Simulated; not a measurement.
# TaC/GaN/TaC, plane by plane

A film of GaN between TaC on both sides, with empty space beyond the electrodes. The atoms were relaxed with PBE.

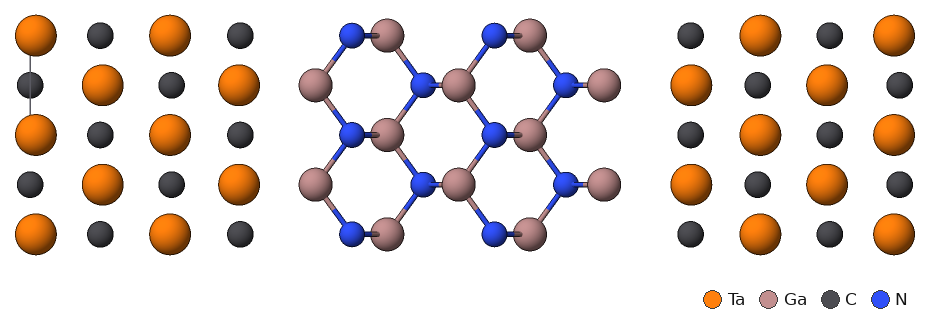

GaN has the zinc-blende structure here. Left to right the picture shows four planes of TaC, nine planes that each hold Ga or N, and four planes of TaC. From its first to its last plane the GaN film measures 9.27 Å. Next to it the electrodes' nearest planes stand 2.44 Å away on the left and 2.79 Å on the right. To share one net in the plane, the materials are stretched (+) or compressed (−) along the interface: TaC by +0.8 % and GaN by −0.8 %.

| plane | atoms | distance to the next (Å) |
| --- | --- | --- |
| 1 | 1 C and 1 Ta | 2.20 |
| 2 | 1 C and 1 Ta | 2.23 |
| 3 | 1 C and 1 Ta | 2.21 |
| 4 | 1 C and 1 Ta | 2.44 |
| 5 | 1 Ga | 1.17 |
| 6 | 1 N | 1.13 |
| 7 | 1 Ga | 1.15 |
| 8 | 1 N | 1.14 |
| 9 | 1 Ga | 1.15 |
| 10 | 1 N | 1.14 |
| 11 | 1 Ga | 1.16 |
| 12 | 1 N | 1.23 |
| 13 | 1 Ga | 2.79 |
| 14 | 1 C and 1 Ta | 2.19 |
| 15 | 1 C and 1 Ta | 2.23 |
| 16 | 1 C and 1 Ta | 2.20 |
| 17 | 1 C and 1 Ta |  |

The run (relaxation of atoms, PBE, Ta8Ga5C8N4, 25 atoms, k-mesh 8×8×1, cutoff 420 eV) took 5.1 min on 4 threads of Arm Neoverse V1, shared host.
